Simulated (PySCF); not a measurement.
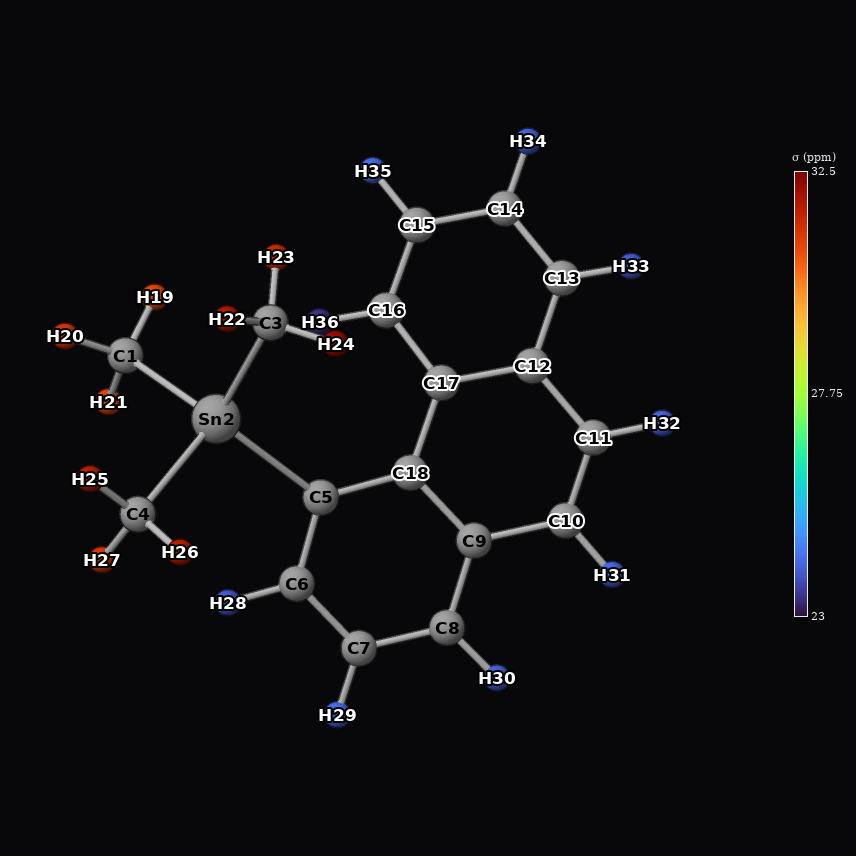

Atoms are coloured by their isotropic NMR shieldings (H only, the others grey). Computed geometry: GFN2-xTB optimisation. No frequency run is at hand to confirm it as a minimum. Properties computed with GIAO KT3/pcSseg-1 (def2-SVP on Sn) NMR shielding, non-relativistic, gas phase, but for def2 core potentials on Sn (PySCF 2.14.0).

Give the isotropic NMR shieldings of the H atoms atom by atom.

```csv
atom,σ (ppm)
H19,30.94
H20,31.20
H21,30.95
H22,31.84
H23,31.42
H24,32.16
H25,31.69
H26,31.71
H27,31.19
H28,23.94
H29,24.19
H30,24.04
H31,24.14
H32,24.10
H33,23.93
H34,24.10
H35,24.21
H36,23.43
```

The geometry is semi-empirical. Around Sn such bond lengths and angles can be off by a tenth of an ångström or more and by several degrees, and values that hang on the shape move with them.

The KT3/pcSseg-1 Sn:def2-SVP NMR shielding run behind this (36 atoms in its input) took 71 s on one thread of Arm Neoverse V1, with a peak memory of 0.61 GiB. The host was shared with other jobs, which can slow a run.
